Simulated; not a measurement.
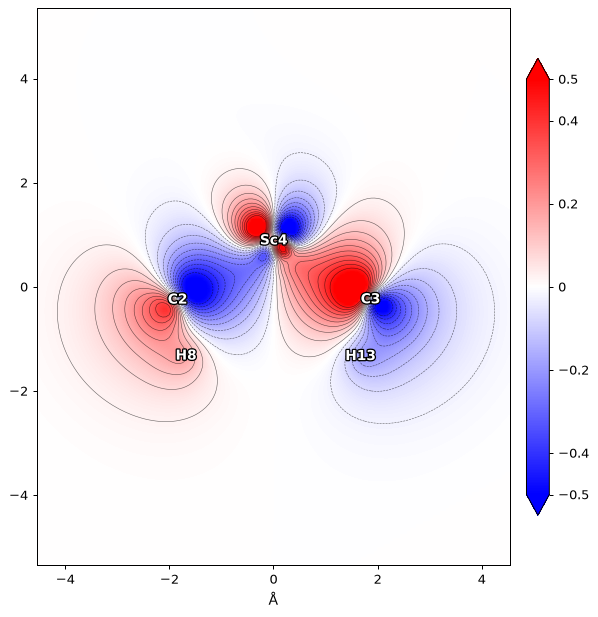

*C3H9Sc. One frontier orbital on the plane of atoms Sc4, C3 and H13 (values in Å⁻³ᐟ²; the overall sign is arbitrary).*

Geometry: PBE0-D4/def2-SVP.

Theory: isolated molecule in a Gaussian basis; Kohn-Sham density functional theory, functional PBE0.

Input file:

```
crystal:
  periodic: [false, false, false]
  atoms:
    - symbol: C
      position_ang: [-0.653328, 1.873797, -0.619053]
    - symbol: C
      position_ang: [1.622493, -0.156118, 1.451132]
    - symbol: C
      position_ang: [-0.851798, -1.813071, -0.761281]
    - symbol: Sc
      position_ang: [0.324871, -0.043478, -0.292430]
    - symbol: H
      position_ang: [0.051798, 2.693311, -0.856321]
    - symbol: H
      position_ang: [-1.177024, 2.176466, 0.308834]
    - symbol: H
      position_ang: [-1.413812, 1.844542, -1.421318]
    - symbol: H
      position_ang: [1.360468, -1.017245, 2.094108]
    - symbol: H
      position_ang: [1.539211, 0.757289, 2.069728]
    - symbol: H
      position_ang: [2.694021, -0.269139, 1.193680]
    - symbol: H
      position_ang: [-0.581721, -2.278496, -1.729396]
    - symbol: H
      position_ang: [-1.926501, -1.557327, -0.825471]
    - symbol: H
      position_ang: [-0.743385, -2.596821, 0.011424]
basis:
  gaussian:
    orbitals: def2-TZVPD
total_charge: 0
hamiltonian:
  xc: pbe0
output: {forces: true, orbitals: {seedname: orbitals}}
```

Run with:

```sh
dft run input.yaml --threads 2 --pin off --max-ram 5220MiB --events-out events.jsonl --progress --plain --runs-dir runs
```

Question: Which orbital is it: HOMO or LUMO?

Answer: The HOMO, at −6.69 eV. By Hirshfeld shares it lies mainly on C3 (about 30 %), C2 (about 25 %) and Sc4 (about 25 %).

Cost: the run behind this (13 atoms in its input) took 9.3 s of wall time on 2 threads of Arm Neoverse V2. The host was shared, so the time is rough. The program was a development build.
